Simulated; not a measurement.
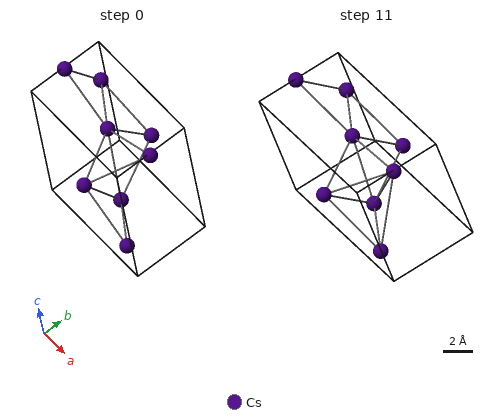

The structure of crystalline Cs (built on the random type) before (left) and after (right) a relaxation, at one scale.

Style: ball-and-stick. Shown: the cell of the calculation, from a free direction.

Case: random cell with space group Cc (No. 9).

Method: DFT PBE, scalar-relativistic, plane waves, PAW.

The input:
```yaml
crystal:
  lattice:
    - [5.8112195695, -7.4016860029, 0.0]
    - [5.8112195695, 7.4016860029, 0.0]
    - [-4.7459361911, 0.0, 8.1032262102]
  atoms:
    - { symbol: Cs, position: [0.4906620228, 0.9995799721, 0.4787982366] }
    - { symbol: Cs, position: [0.9995799721, 0.4906620228, 0.9787982366] }
    - { symbol: Cs, position: [0.8930162626, 0.0381990952, 0.1976074757] }
    - { symbol: Cs, position: [0.0381990952, 0.8930162626, 0.6976074757] }
    - { symbol: Cs, position: [0.5455821793, 0.385420468, 0.1830842877] }
    - { symbol: Cs, position: [0.385420468, 0.5455821793, 0.6830842877] }
basis:
  ecutwfc: 420
kpoints:
  mp_grid: { grid: [6, 6, 6] }
hamiltonian:
  xc: pbe
scf:
  occupations: { method: gaussian, width: 0.1 }
output:
  forces: true
  stress: true
  eigenvalues: true
relax:
  adjacent_minimum: "off"
  f_tol: 0.01
  max_steps: 80
  cell: { stress_tol: 0.05 }
```

What changed between the two?

The largest moves relative to the cell, 0.23 Å, are those of Cs1 and Cs2. Cs1 goes along [−1 −2 −2]. The drawn cell changes as follows: a = b 9.410 → 10.160 Å (+8.0 %), c 9.391 → 8.806 Å (−6.2 %), α 108.2° → 114.4°, β 108.2° → 114.4°, γ 103.7° → 97.3°; the volume changes by +1.0 %. Among the contacts that change: Cs1–Cs6 6.965 → 5.774 Å, Cs1–Cs4 6.844 → 5.856 Å, Cs1–Cs3 6.473 → 5.747 Å, Cs1–Cs6 (another image) 5.216 → 5.653 Å. The space group stays Cc (No. 9). Over 10 accepted moves (11 points after the start) the energy falls by 9.4 meV per atom. Largest force component: 0.011 eV/Å at the start, 0.0031 eV/Å at the end. Pressure: 0.06 GPa at the start and 0.01 GPa at the end. At 1 point the geometry stayed and the basis and grid were re-selected for the new cell (energy shift of 0.4 meV per atom at most each time). The run took of the order of 22 core-minutes on a shared host.
